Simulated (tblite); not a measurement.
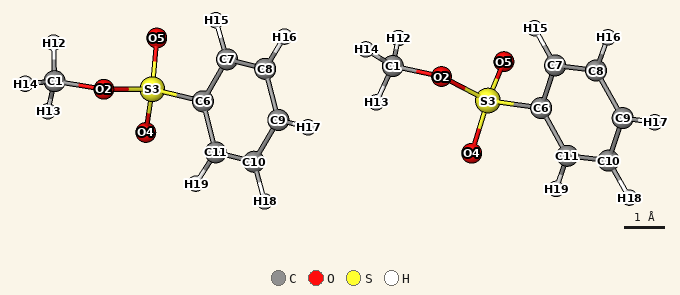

Two geometries of C$_{7}$H$_{8}$O$_{3}$S, drawn at one scale. One is the start of a relaxation, the other its converged end. The picture is a ball-and-stick view, seen at a tilt.

These are results of tblite, GFN2-xTB geometry optimisation, gas phase, not measurements. 

> Which one is relaxed?

The left one is the relaxed one. The energy falls by 0.206 eV in 149 geometry steps. The atom that moves furthest after the best rigid fit is H14 (0.89 Å). Largest moves by element: H 0.89 Å, O 0.86 Å, C 0.42 Å, S 0.32 Å. Near-neighbour distances that change, for instance: S3–O4 1.464 → 1.431 Å, C8–H16 1.098 → 1.079 Å, C6–C11 1.395 → 1.379 Å, S3–O5 1.446 → 1.431 Å. Among the angles between lasting bonds that change: O2–S3–C6 103.6° → 97.0°, O4–S3–C6 107.1° → 111.4°, O4–S3–O5 121.8° → 117.8°. Groups turn about S3–C6 by about 40°. The run took 0.8 s on 2 threads of AMD EPYC 9R45 96-Core Processor, on a shared host.
